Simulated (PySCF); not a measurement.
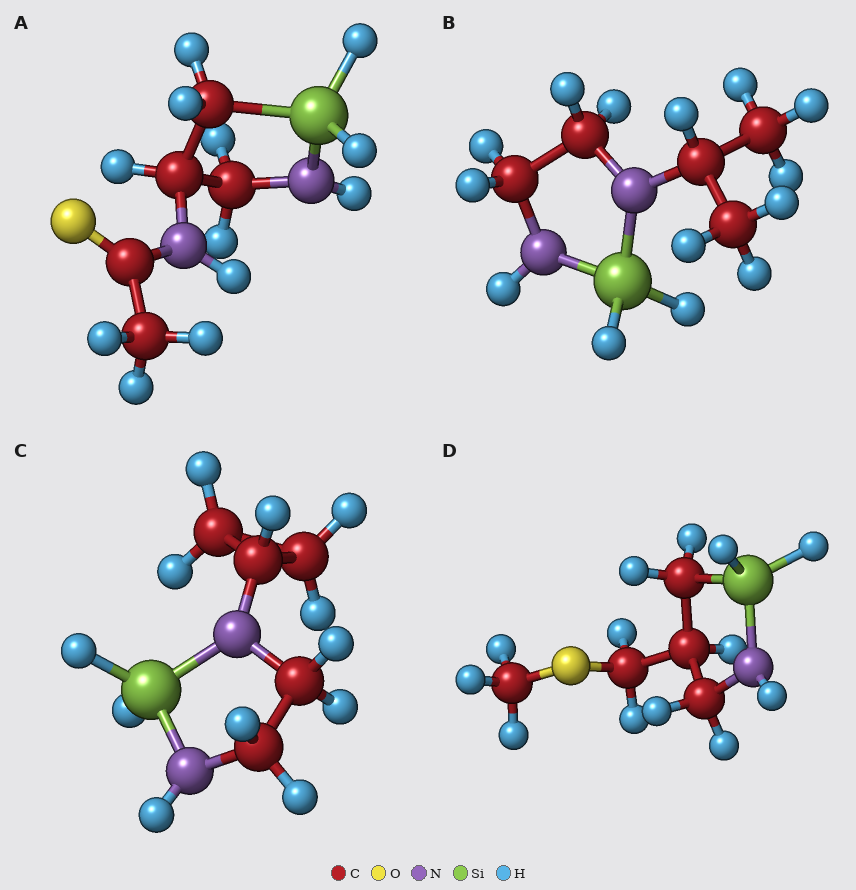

The picture comes from a calculation with PySCF.

Q: Match each picture to its SMILES.
(1) COC[C@@H]1CN[SiH2]C1
(2) C1CN(C2CC2)[SiH2]N1
(3) CC(=O)N[C@@H]1CN[SiH2]C1
(4) CC(C)N1CCN[SiH2]1

A: A is (3), B is (4), C is (2), D is (1).

Cost: 4 timed runs behind this (inputs of 20 to 22 atoms) needed 4.3 to 12 min of wall time each, on one thread of AMD EPYC or Intel Xeon at 2.5 GHz. The hosts were shared with other jobs.
